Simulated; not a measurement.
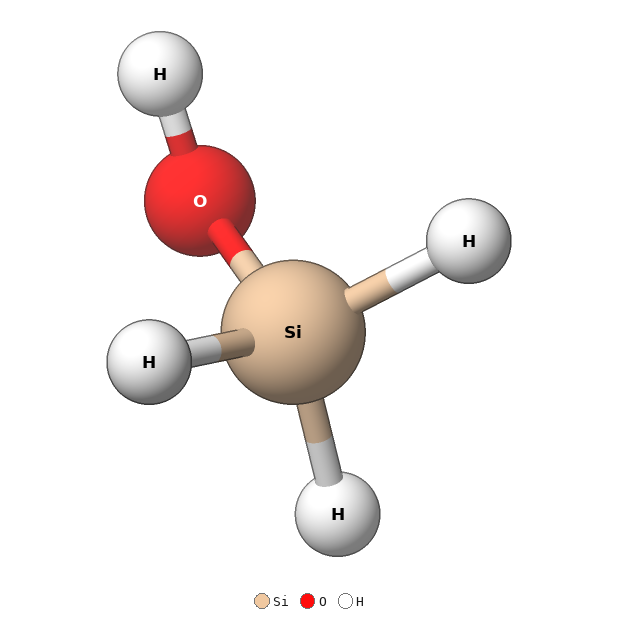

The picture shows the input geometry.

Input:

```yaml
crystal:
  periodic: [false, false, false]
  atoms:
    - {symbol: Si, position_ang: [0.122227, 0.395206, 0.687387]}
    - {symbol: O, position_ang: [-0.206054, -0.811095, -0.444610]}
    - {symbol: H, position_ang: [1.338701, 0.059792, 1.457232]}
    - {symbol: H, position_ang: [0.351545, 1.568402, -0.196219]}
    - {symbol: H, position_ang: [-1.047789, 0.607720, 1.565367]}
    - {symbol: H, position_ang: [-0.388886, -1.681140, -0.077936]}
basis:
  gaussian: {orbitals: def2-TZVP}
hamiltonian: {xc: pbe0, dispersion: d4}
relax: {f_tol: 0.005, max_steps: 200}
```

Result (its end):

```
mean field -9986.23328901 eV, -366.9873044592 hartree, gradient 5.1e-6 eV, S^2 0.000000; 1 other end points of the search recorded, 0 dependent functions left out
the calculation of the forces begins
reference -9986.23331438 eV, -366.9873053914 hartree; 13, 13 occupied and 79, 79 virtual orbitals, 595 factors
Total energy: -9986.28631317 eV, -366.9892530610 hartree
Atom 0 at     0.116886     0.380801     0.642160 Å, force    -0.000172    -0.000761    -0.000447 eV/Å
Atom 1 at    -0.208758    -0.825812    -0.431819 Å, force     0.000978     0.004580    -0.001549 eV/Å
Atom 2 at     1.320088     0.074898     1.464172 Å, force     0.000160     0.000178     0.000186 eV/Å
Atom 3 at     0.358546     1.594026    -0.171113 Å, force     0.000043     0.000210    -0.000009 eV/Å
Atom 4 at    -1.023935     0.612999     1.570376 Å, force    -0.000059     0.000215     0.000189 eV/Å
Atom 5 at    -0.393082    -1.698026    -0.082555 Å, force    -0.000949    -0.004422     0.001629 eV/Å
Dipole moment:    -0.037320    -0.201088     0.194620 e Å
```

The PBE0-D4/def2-TZVP relaxation behind this (6 atoms in its input) took 6 s (wall time) on 2 threads (processor not recorded). The program was a development build.
